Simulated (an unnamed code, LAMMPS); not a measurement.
# Electronic structure of rapidly quenched Fe77P23 (at. %) (66 atoms)

What does DFT give for rapidly quenched Fe77P23 (at. %) (66 atoms) as built?

Program: the unnamed code. Level of theory: Kohn-Sham DFT, PBE, PAW (set soft_2), plane waves. Results are calculated unless marked as measured.

## 1. Starting point

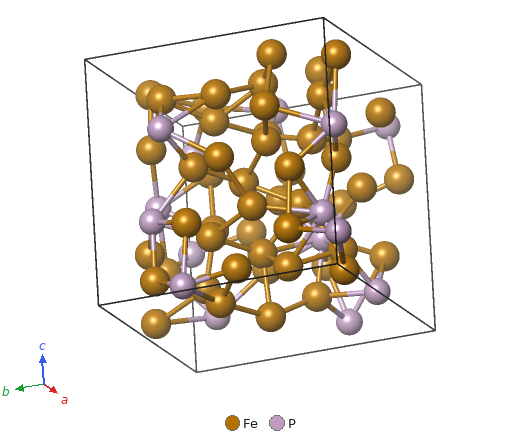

Start, viewed from a free direction; iron orange, phosphorus pink. Bonds to atoms that aren't drawn are left out.

The cell holds 66 atoms: 51 Fe and 15 P. Cell: a = 9.598 Å, b = 9.598 Å, c = 9.598 Å, α = 90.0°, β = 90.0°, γ = 90.0°. 66 atoms (51 Fe, 15 P) placed at random at 5.78 g/cm³, melted at 2200 K for 10 ps at fixed volume with the EAM Fe-P potential (Ackland et al., J. Phys.: Condens. Matter 16, S2629 (2004)). Quenched from 2200 K to 300 K at 100 K/ps and zero pressure, held 5 ps.

Limits known from the start: The quench rate of 100 K/ps far exceeds what a furnace or splat quench reaches, so expect more defects and frozen-in strain than in a real sample. The network of bonds at the start is that of the classical potential that made the cell, and needn't be the one that DFT or experiment would give.

## 2. Making the structure

A classical potential supplies the starting structure, since it reaches far longer times than DFT.

This step: classical MD, EAM Fe-P potential (Ackland et al., J. Phys.: Condens. Matter 16, S2629 (2004)) (LAMMPS 22 Jul 2025 - Update 4).

Contents of in.lmp:

```
# melt-quench of Fe51P15
units metal
atom_style atomic
boundary p p p
region box block 0 9.8358 0 9.8358 0 9.8358
create_box 2 box
mass 1 55.8450   # Fe
mass 2 30.9738   # P
create_atoms 1 random 51 316546 NULL overlap 1.75 maxtry 2000
create_atoms 2 random 15 316553 NULL overlap 1.75 maxtry 2000
pair_style eam/fs
pair_coeff * * FeP_mm.eam.fs Fe P
neigh_modify delay 0 every 1 check yes
thermo_style custom step time temp pe press density
thermo_modify norm yes
timestep 0.002
thermo 100
min_style cg
minimize 1e-4 1e-4 200 2000
reset_timestep 0
velocity all create 2200 316547 mom yes dist gaussian
fix lim all nve/limit 0.05
fix lan all langevin 2200 2200 0.2 316548 zero yes
thermo 500
run 1000 post no
unfix lim
unfix lan
thermo 833
fix md all nvt temp 2200 2200 0.2
run 5000 post no
unfix md
thermo 950
fix md all npt temp 2200 300 0.2 iso 0 0 2
run 9500 post no
unfix md
thermo 1250
fix md all npt temp 300 300 0.2 iso 0 0 2
run 2500 post no
unfix md
write_dump all custom glass.dump id type xs ys zs modify sort id
```

Started as:

```bash
$ lmp -in in.lmp -log none -nocite
```

Numbers of over 12 decimals in the logs are rounded to 6 here.

The log of the run:

```text
LAMMPS (22 Jul 2025 - Update 4)
Created orthogonal box = (0 0 0) to (9.8358 9.8358 9.8358)
Created 51 atoms
Created 15 atoms
   Step          Time           Temp          PotEng         Press         Density
         0   0              0             -1.3264533      555104.36      5.7813374
        64   0.128          0             -3.3081633     -55330.045      5.7813374
Minimization stats:
  Stopping criterion = energy tolerance
  Energy initial, next-to-last, final =
     -1.32645329771605  -3.30784029584543  -3.30816334718944
  Force two-norm initial, final = 93.048363 0.67083092
[... 14 lines left out ...]
[... 1 line left out ...]
   Step          Time           Temp          PotEng         Press         Density
[... 12 lines left out ...]
   Step          Time           Temp          PotEng         Press         Density
     15500   31             338.90606     -3.4196967     -2337.0648      6.2067354
     16250   32.5           257.40558     -3.420965       13604.402      6.256202
     17500   35             356.2831      -3.4283067     -3526.2382      6.1992935
     18000   36             324.39923     -3.4212419      5713.4427      6.2216891
```

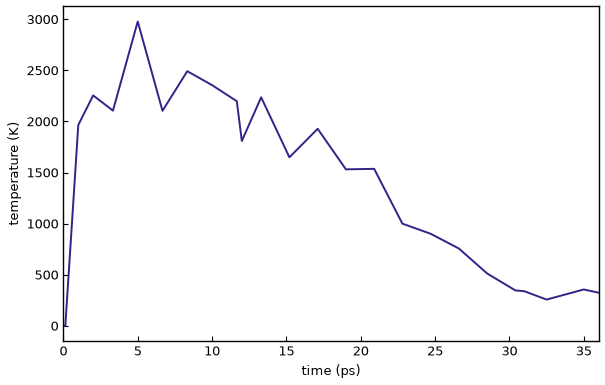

Temperature against time.

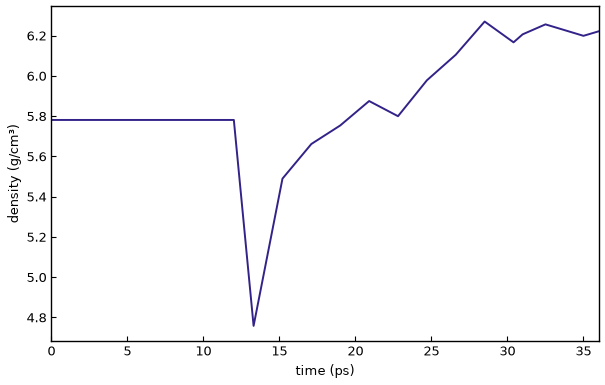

Density against time.

## 3. Plane-wave single point

One self-consistent run at the given positions yields energy and forces.

Contents of input.yaml:

```yaml
crystal:
  lattice:
    - [9.59805, 0.0, 0.0]
    - [0.0, 9.59805, 0.0]
    - [0.0, 0.0, 9.59805]
  atoms:
    - { symbol: Fe, position: [0.2079, 0.77228, 0.85349], spin: 2.2 }
    - { symbol: Fe, position: [0.26402, 0.67682, 0.57834], spin: 2.2 }
    - { symbol: Fe, position: [0.4718, 0.55333, 0.55055], spin: 2.2 }
    - { symbol: Fe, position: [0.09408, 0.30116, 0.71961], spin: 2.2 }
    - { symbol: Fe, position: [0.50839, 0.33737, 0.43861], spin: 2.2 }
    - { symbol: Fe, position: [0.61678, 0.50219, 0.77161], spin: 2.2 }
    - { symbol: Fe, position: [0.98701, 0.431, 0.33294], spin: 2.2 }
    - { symbol: Fe, position: [0.25153, 0.8584, 0.14202], spin: 2.2 }
    - { symbol: Fe, position: [0.40688, 0.36364, 0.16139], spin: 2.2 }
    - { symbol: Fe, position: [0.25947, 0.44051, 0.38041], spin: 2.2 }
    - { symbol: Fe, position: [0.44112, 0.9476, 0.31545], spin: 2.2 }
    - { symbol: Fe, position: [0.93735, 0.09052, 0.61336], spin: 2.2 }
    - { symbol: Fe, position: [0.35842, 0.16518, 0.81057], spin: 2.2 }
    - { symbol: Fe, position: [0.78994, 0.60037, 0.29386], spin: 2.2 }
    - { symbol: Fe, position: [0.08415, 0.49913, 0.54137], spin: 2.2 }
    - { symbol: Fe, position: [0.58372, 0.51633, 0.02998], spin: 2.2 }
    - { symbol: Fe, position: [0.88627, 0.69535, 0.48638], spin: 2.2 }
    - { symbol: Fe, position: [0.17264, 0.53231, 0.82593], spin: 2.2 }
    - { symbol: Fe, position: [0.55017, 0.29183, 0.70503], spin: 2.2 }
    - { symbol: Fe, position: [0.89696, 0.52393, 0.71154], spin: 2.2 }
    - { symbol: Fe, position: [0.38157, 0.89447, 0.71718], spin: 2.2 }
    - { symbol: Fe, position: [0.59139, 0.01622, 0.77757], spin: 2.2 }
    - { symbol: Fe, position: [0.67985, 0.14588, 0.51899], spin: 2.2 }
    - { symbol: Fe, position: [0.54434, 0.76354, 0.17451], spin: 2.2 }
    - { symbol: Fe, position: [0.17751, 0.02571, 0.90245], spin: 2.2 }
    - { symbol: Fe, position: [0.18978, 0.49237, 0.11619], spin: 2.2 }
    - { symbol: Fe, position: [0.61852, 0.7484, 0.92862], spin: 2.2 }
    - { symbol: Fe, position: [0.14184, 0.24983, 0.22545], spin: 2.2 }
    - { symbol: Fe, position: [0.57059, 0.24882, 0.97991], spin: 2.2 }
    - { symbol: Fe, position: [0.40476, 0.13735, 0.56413], spin: 2.2 }
    - { symbol: Fe, position: [0.59239, 0.73496, 0.42081], spin: 2.2 }
    - { symbol: Fe, position: [0.14081, 0.23052, 0.47169], spin: 2.2 }
    - { symbol: Fe, position: [0.38081, 0.41479, 0.90307], spin: 2.2 }
    - { symbol: Fe, position: [0.33496, 0.10219, 0.08327], spin: 2.2 }
    - { symbol: Fe, position: [0.77781, 0.27637, 0.76479], spin: 2.2 }
    - { symbol: Fe, position: [0.3605, 0.63386, 0.04579], spin: 2.2 }
    - { symbol: Fe, position: [0.91502, 0.16013, 0.30614], spin: 2.2 }
    - { symbol: Fe, position: [0.68387, 0.9769, 0.3133], spin: 2.2 }
    - { symbol: Fe, position: [0.41643, 0.89839, 0.95018], spin: 2.2 }
    - { symbol: Fe, position: [0.0942, 0.65332, 0.30187], spin: 2.2 }
    - { symbol: Fe, position: [0.57681, 0.99149, 0.08052], spin: 2.2 }
    - { symbol: Fe, position: [0.63451, 0.75584, 0.66779], spin: 2.2 }
    - { symbol: Fe, position: [0.89467, 0.31777, 0.5373], spin: 2.2 }
    - { symbol: Fe, position: [0.55126, 0.52303, 0.27942], spin: 2.2 }
    - { symbol: Fe, position: [0.18587, 0.29594, 0.95149], spin: 2.2 }
    - { symbol: Fe, position: [0.75733, 0.38738, 0.13749], spin: 2.2 }
    - { symbol: Fe, position: [0.40355, 0.63518, 0.79631], spin: 2.2 }
    - { symbol: Fe, position: [0.56738, 0.1959, 0.24539], spin: 2.2 }
    - { symbol: Fe, position: [0.72272, 0.50387, 0.53878], spin: 2.2 }
    - { symbol: Fe, position: [0.34851, 0.65368, 0.31461], spin: 2.2 }
    - { symbol: Fe, position: [0.31997, 0.39111, 0.65114], spin: 2.2 }
    - { symbol: P, position: [0.74466, 0.34478, 0.36453] }
    - { symbol: P, position: [0.33956, 0.18169, 0.33076] }
    - { symbol: P, position: [0.08477, 0.67839, 0.04762] }
    - { symbol: P, position: [0.78524, 0.88017, 0.7996] }
    - { symbol: P, position: [0.88943, 0.95028, 0.44028] }
    - { symbol: P, position: [0.0682, 0.01469, 0.15333] }
    - { symbol: P, position: [0.22901, 0.84708, 0.37573] }
    - { symbol: P, position: [0.96876, 0.14045, 0.84632] }
    - { symbol: P, position: [0.04156, 0.71785, 0.68062] }
    - { symbol: P, position: [0.8013, 0.53364, 0.92927] }
    - { symbol: P, position: [0.78579, 0.81848, 0.13688] }
    - { symbol: P, position: [0.54107, 0.94146, 0.52863] }
    - { symbol: P, position: [0.98765, 0.34949, 0.09123] }
    - { symbol: P, position: [0.19351, 0.05638, 0.62947] }
    - { symbol: P, position: [0.74968, 0.13407, 0.11317] }
magnetization:
  spin_polarized: true
kpoints:
  mp_grid: { grid: [2, 2, 2] }
hamiltonian:
  xc: pbe
scf:
  occupations: { method: methfessel_paxton, width: 0.15 }
  lower_state_search: "off"
output:
  forces: true
  stress: true
  populations: true
  dos:
    method: { smearing: { sigma: 0.1 } }
    de: 0.1
    projected: { site_lists: { Fe: [Fe], P: [P] } }
  eigenvalues: true
  write_density: true
  write_potential: true
  volumetric_format: npy
```

Started as:

```bash
$ dft run input.yaml --threads 8 --pin off --max-ram 15872MiB --backend cpu --events-out ev --progress --plain --runs-dir out
```

The log of the run:

```text
Engine: dft, x86_64-unknown-linux-gnu
Pseudopotentials: kind: paw
Pseudopotential: Fe, paw, valence charge 16, recommended cutoff 420 eV (normal), Fe.paw
Pseudopotential: P, paw, valence charge 5, recommended cutoff 420 eV (normal), P.paw
[... 5 lines on functional and potentials left out ...]
Crystal: 66 atoms, lattice volume = 884.197 Å³
Basis set: ecut = 420 eV, 17269 PW (Γ), exchange–correlation on 144×144×144 points (8 copies of the dense FFT grid, shifted against one another)
Bands: 602, of which v1, the nominal top of the filled ones, is band 446 counted from 1 (445 counted from 0)
Symmetry: 1 space group operations
Space group: P1 (ITA 1), of the structure as read, at distance tolerance 9.6e-5 Å
Magnetic group: BNS 1.1 (UNI 1), of the structure as read, at distance tolerance 9.6e-5 Å
k-points: 8
[... 5 lines on functional and potentials left out ...]
Initial density: superposition of atomic densities (chi_scale 0.1, normalization cell)
Starting moments: Σ|m| = 112.2 μB on 51 of 66 sites
Initial wavefunctions: pseudopotential atomic-orbital guess
Functional: x = pbe(κ = 0.804, μ = 0.219515), c = pbe(β = 0.066725)
SCF iter   1: F=—  HF=-239850.097457 eV  |F-HF|=—  |Δ(HF+E_count)|=         —  Δρ=6.54e-2 (↑3.75e-2 ↓6.54e-2)  dr2=3.85e2  dr2_m=6.67e0  M=102.116 μB ∫|m|=106.614 μB  β_m=0.30  ethr=3.10e-3  ⟨swp⟩=5.6  Hψ=34622  notcnv=0  defer=117
preconditioner: auto → Kerker (q_TF=auto, 2.732 Å⁻¹)  [metal: Δε(μ)=0.003 eV  Ē_g=6.581 eV  σ=0.150 eV  W_gap=0.02  n_scr=304 (ndim 8)  ℏωp=27.4 eV  f_vac=0.005  D(μ)=67.54/eV (n_scr^D=750)]
spin=Collinear: Kerker preconditioning applied to the charge; magnetization (m = ρ↑ − ρ↓) channel mixes plain (no charge-response kernel on spin).
SCF iter   2: F=—  HF=-239849.207074 eV  |F-HF|=—  |Δ(HF+E_count)|=   8.90e-1  S|Δr|=    0.00e0  Δρ=9.83e-2 (↑7.51e-2 ↓9.83e-2)  dr2=2.79e2  dr2_m=7.84e0  M=92.312 μB ∫|m|=97.332 μB  β_m=0.30  ethr=3.10e-3  ⟨swp⟩=3.0  Hψ=15424  notcnv=0  defer=1459
SCF iter   3: F=—  HF=-239845.000600 eV  |F-HF|=—  |Δ(HF+E_count)|=    4.21e0  S|Δr|=    0.00e0  Δρ=7.55e-2 (↑4.34e-2 ↓7.55e-2)  dr2=3.24e2  dr2_m=4.89e0  M=101.350 μB ∫|m|=107.450 μB  β_m=0.30  ethr=3.10e-3  ⟨swp⟩=3.2  Hψ=24626  notcnv=0  defer=1444
SCF iter   4: F=—  HF=-239835.212970 eV  |F-HF|=—  |Δ(HF+E_count)|=    9.79e0  S|Δr|=    0.00e0  Δρ=4.55e-2 (↑2.94e-2 ↓4.55e-2)  dr2=7.43e1  dr2_m=2.96e0  M=102.496 μB ∫|m|=109.037 μB  β_m=0.30  ethr=3.10e-3  ⟨swp⟩=3.1  Hψ=22552  notcnv=0  defer=1442
SCF iter   5: F=—  HF=-239834.189774 eV  |F-HF|=—  |Δ(HF+E_count)|=    1.02e0  S|Δr|=    0.00e0  Δρ=4.03e-2 (↑3.01e-2 ↓4.03e-2)  dr2=5.29e1  dr2_m=2.07e0  M=102.556 μB ∫|m|=109.608 μB  β_m=0.30  ethr=3.10e-3  ⟨swp⟩=3.1  Hψ=19842  notcnv=0  defer=1429
SCF iter   6: F=—  HF=-239832.926525 eV  |F-HF|=—  |Δ(HF+E_count)|=    1.26e0  S|Δr|=    0.00e0  Δρ=1.98e-2 (↑1.88e-2 ↓1.98e-2)  dr2=7.96e0  dr2_m=1.70e0  M=104.547 μB ∫|m|=111.866 μB  β_m=0.30  ethr=3.10e-3  ⟨swp⟩=3.6  Hψ=12933  notcnv=0  defer=1424
SCF iter   7: F=—  HF=-239832.998835 eV  |F-HF|=—  |Δ(HF+E_count)|=   7.23e-2  S|Δr|=    0.00e0  Δρ=1.76e-2 (↑1.44e-2 ↓1.76e-2)  dr2=3.52e0  dr2_m=1.48e0  M=105.341 μB ∫|m|=113.070 μB  β_m=0.30  ethr=8.94e-4  ⟨swp⟩=2.5  Hψ=10656  notcnv=0  defer=1415
SCF iter   8: F=—  HF=-239833.092327 eV  |F-HF|=—  |Δ(HF+E_count)|=   9.35e-2  S|Δr|=    0.00e0  Δρ=1.66e-2 (↑1.66e-2 ↓1.61e-2)  dr2=7.70e0  dr2_m=9.24e-1  M=105.868 μB ∫|m|=113.939 μB  β_m=0.30  ethr=3.95e-4  ⟨swp⟩=2.6  Hψ=14786  notcnv=0  defer=1417
SCF iter   9: F=—  HF=-239832.980253 eV  |F-HF|=—  |Δ(HF+E_count)|=   1.12e-1  S|Δr|=    0.00e0  Δρ=1.08e-2 (↑1.08e-2 ↓1.01e-2)  dr2=4.72e-1  dr2_m=8.16e-1  M=106.548 μB ∫|m|=114.878 μB  β_m=0.30  ethr=3.95e-4  ⟨swp⟩=2.2  Hψ=10008  notcnv=0  defer=1417
[...]
SCF iter  44: F=—  HF=-239833.331689 eV  |F-HF|=—  |Δ(HF+E_count)|=   3.49e-9  S|Δr|=    0.00e0  Δρ=3.05e-6 (↑1.56e-6 ↓3.05e-6)  dr2=1.90e-7  dr2_m=1.32e-8  M=110.544 μB ∫|m|=120.096 μB  β_m=0.26  ethr=2.45e-11  ⟨swp⟩=2.0  Hψ=10279  notcnv=0  defer=1406
SCF iter  45: F=—  HF=-239833.331689 eV  |F-HF|=—  |Δ(HF+E_count)|=   4.07e-9  S|Δr|=    0.00e0  Δρ=2.17e-6 (↑1.69e-6 ↓2.17e-6)  dr2=1.56e-7  dr2_m=3.64e-9  M=110.544 μB ∫|m|=120.096 μB  β_m=0.22  ethr=2.13e-11  ⟨swp⟩=1.9  Hψ=9591  notcnv=0  defer=1406
SCF iter  46: F=-239833.331689 eV  HF=-239833.331689 eV  |F-HF|=1.78e-8  |Δ(HF+E_count)|=   4.37e-9  S|Δr|=    0.00e0  Δρ=1.03e-6 (↑6.54e-7 ↓1.03e-6)  dr2=2.14e-8  dr2_m=2.74e-9  M=110.544 μB ∫|m|=120.096 μB  ethr=1.12e-11  ⟨swp⟩=14.0  Hψ=63424  notcnv=0
SCF 1 converged in 46 iterations: F = -239833.331689 eV  dr2 = 2.14e-8
[...]
this state was not tested for a lower state beside it, because cold or Methfessel-Paxton smearing, or corrected tetrahedra, fill the levels in a way that the test cannot read (fill_not_monotonic; see scf.lower_state_search)
SCF converged after 46 iterations
Magnetization: 110.5435 μB (500.7718 up, 390.2282 down)
Absolute magnetization: 120.1061 μB (∫|ρ↑−ρ↓|, with the PAW one-centre terms)
Spin contamination: 2.8985 ħ² per cell (⟨S²⟩ above its minimum at these occupations)
Per-site moments (μB) at R_I (Å): [(2.036317, 0.966469), (2.415982, 0.963270), (2.319755, 0.963270), (2.289263, 0.950110), (1.989953, 0.973899), (1.939115, [...]
Free energy (F): -239833.331689 eV
Harris-Foulkes:  -239833.331689 eV  (|F-HF|=1.78e-8)
Internal energy: -239833.349757 eV  (E = F + TS)
E sigma→0 (E₀):  -239833.336206 eV
Entropy (-TS):   0.018068 eV (0.274 meV/atom)
Fermi energy:    14.506782 eV
Step filling:    the computed levels leave a gap of 0.0010 eV = 0.0 smearing widths at the electron count; against every level under it full and every level over it empty, smearing changes F+E_penalty+E_count by +5.324 meV and its σ→0 estimate by +0.807 meV
--- Per-component energies (eV) ---
  E_band       = -13569.263200
  E_kinetic    = 18902.961047
  E_local      = -169066.227664  (includes V_loc(G=0)·N_el)
  E_nonlocal   = 11701.334187
  E_hartree    = 74461.910737
  E_xc         = -6907.978435
  E_vxc        = -8618.385755  (∫ρ·V_xc dr)
  E_paw        = -78256.111215  (= ΣΔE_a)
  E_vpaw       = -15412.793554  (= ΣTr[D̂ρ^β])
  E_aug_tail   = 0.043949  (compensation charges beyond the density's cutoff)
  E_ewald      = -90669.282364
  E_smearing   = 0.018068  (= −TS)
  E_closure    = -0.000000  (closes the sum)
  Σ components = -239833.331689   (vs F -239833.331689, Δ=0.00e0)
--- Forces (eV/Å), atoms counted from 1 ---
  atom   1  Fe    -0.72004089     0.52255913     0.28527754
  atom   2  Fe    -0.82625628     0.30887374    -0.39755267
  atom   3  Fe     0.32173243     0.53833444    -0.23888215
  atom   4  Fe    -0.44369948    -0.65431030    -0.12022428
  atom   5  Fe    -0.62361937    -0.49477407     0.35500419
  atom   6  Fe     0.72084327     0.71206115     0.67203590
  atom   7  Fe    -0.41259422    -0.25456278    -1.55855408
  atom   8  Fe    -0.83308993    -0.31113838    -0.20097297
  atom   9  Fe    -1.16608871    -0.16971072    -0.10261185
  atom  10  Fe     0.78813914    -0.43428742     0.04318554
  atom  11  Fe    -1.16924770     0.42340771    -0.07634685
  atom  12  Fe     0.61445808     0.07101424     0.34196736
  atom  13  Fe     0.19749409    -0.65594685     0.18683792
  atom  14  Fe     0.05427962     1.01094640    -1.23003636
[...]
atom  65  P      0.05408863    -0.00664371     1.31092636
  atom  66  P      0.70823191     0.50851651    -0.02823424
  max |Σ_I F_I| component: 1.45e-5 eV/Å
--- Stress (GPa, compression-positive) ---
       -5.479635       1.191501      -0.328211
        1.191500      -4.800476       0.825613
       -0.328211       0.825613      -5.815821
  P = ⅓ Tr σ = -5.3653 GPa (-53.653 kbar)
--- Band table (eV; the first three rows and the last of 16) ---
  k-point 0 ↑: bands = ["-73.9747", "-73.9385", "-73.9370", "-73.9219", [... 586 levels ...], "22.4614", "22.5171", "22.5627", "22.6857", "22.7498", "22.7915", "22.8177", "22.9447", "22.9873", "23.1028", "23.1518", "23.1674"]
[...]
--- Löwdin populations: 66 sites ---
  site symbol       q [e]    m [muB]
     0     Fe     15.7088     2.1025
     1     Fe     15.6391     2.4899
     2     Fe     15.7977     2.4027
[...]
65      P      5.2413    -0.1253
  spilling = 0.012404 (of n_electrons = 891.000000)
```

The job ended after 4 min (8 threads of Intel Xeon 6975P-C (Granite Rapids), shared host; peak memory 11 GiB).

The column dr2 measures how far the density is from self-consistency, as an energy; F and HF (Harris–Foulkes) agree once it is small.

The program notes that it cut back its work space to fit the memory limit and the stability of the SCF solution was not settled.

Read from the output:

| Property | Result |
| --- | --- |
| free energy | -239833.3317 eV |
| free energy per atom | -3633.8384 eV/atom |
| SCF cycles | 46 |
| pressure | -5.365 GPa |
| r.m.s. force component | 0.6188 eV/Å |
| longest force | 1.869 eV/Å |
| Fermi energy | 14.51 eV |
| levels partly filled by over 2 per cent | 117 |
| total moment | 110.5 μB |
| absolute moment | 120.1 μB |
| spilling of the projection | 0.0124 |

Neighbours are counted within 3.23 Å (Fe-Fe), 3.18 Å (Fe-P).

Length of the force by element and coordination:

```tsv
element	coordination	atoms	mean length of the force (eV/Å)	spread	least	most
Fe	all	51	1.01	0.393	0.284	1.87
Fe	10	6	1.04	0.340	0.636	1.59
Fe	11	11	1.11	0.499	0.284	1.77
Fe	12	16	1.04	0.322	0.501	1.87
Fe	13	14	0.932	0.403	0.436	1.74
Fe	14	4	0.877	0.244	0.501	1.18
P	all	15	0.963	0.325	0.453	1.47
P	4	1	0.626	0	0.626	0.626
P	5	5	0.948	0.430	0.453	1.47
P	6	5	1.06	0.237	0.850	1.41
P	7	1	1.31	0	1.31	1.31
P	8	1	0.790	0	0.790	0.790
P	9	1	0.700	0	0.700	0.700
P	10	1	0.979	0	0.979	0.979
```

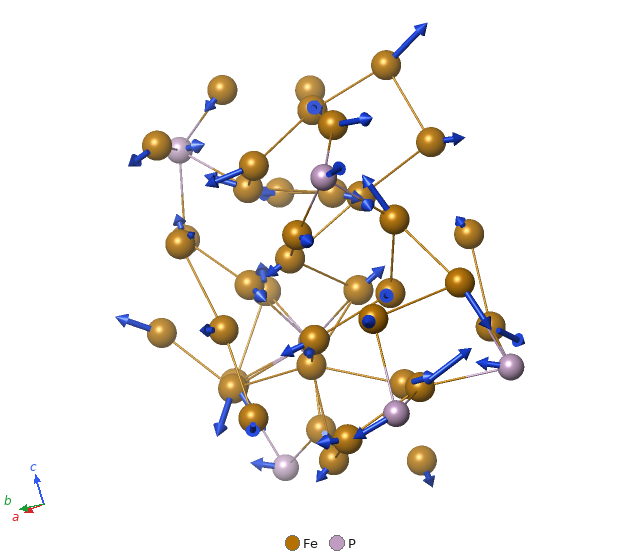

Forces as arrows; the longest in the cell is 1.87 eV/Å. Drawn is a slice 5 Å thick, seen at a slant to the ac plane. Bonds to atoms that aren't drawn are left out.

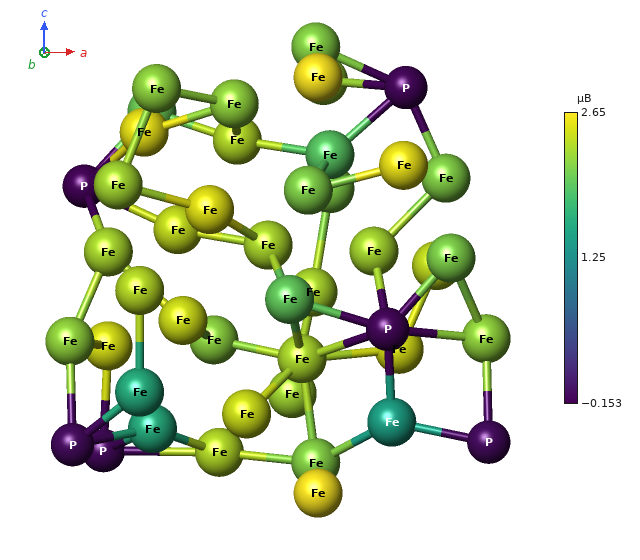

Atoms coloured by their magnetic moment. Drawn is a slice 6 Å thick, seen along the normal of the ac plane. Bonds to atoms that aren't drawn are left out.

Magnetic moments by element and coordination:

```tsv
element	coordination	atoms	mean moment (μB)	spread	least	most
Fe	all	51	2.19	0.284	1.38	2.65
Fe	10	6	2.20	0.193	1.95	2.49
Fe	11	11	2.03	0.300	1.46	2.49
Fe	12	16	2.11	0.307	1.38	2.58
Fe	13	14	2.36	0.176	1.94	2.65
Fe	14	4	2.39	0.0636	2.31	2.46
P	all	15	-0.0964	0.024	-0.153	-0.0631
P	4	1	-0.153	0	-0.153	-0.153
P	5	5	-0.105	0.0182	-0.127	-0.0811
P	6	5	-0.079	0.0183	-0.111	-0.0631
P	7	1	-0.096	0	-0.096	-0.096
P	8	1	-0.100	0	-0.100	-0.100
P	9	1	-0.0822	0	-0.0822	-0.0822
P	10	1	-0.0926	0	-0.0926	-0.0926
```

(Part 1 of 2 ends here.)

[Logs are printed without paths, hosts, clocks, repeated set-up lines and the standing remarks that a program may print on its own settings, such as how far it seeks lower states.]

[Hosts, paths, dates, database ids (printed as entryN), source tags and the programs' standing remarks are cut or masked in the printed files.]
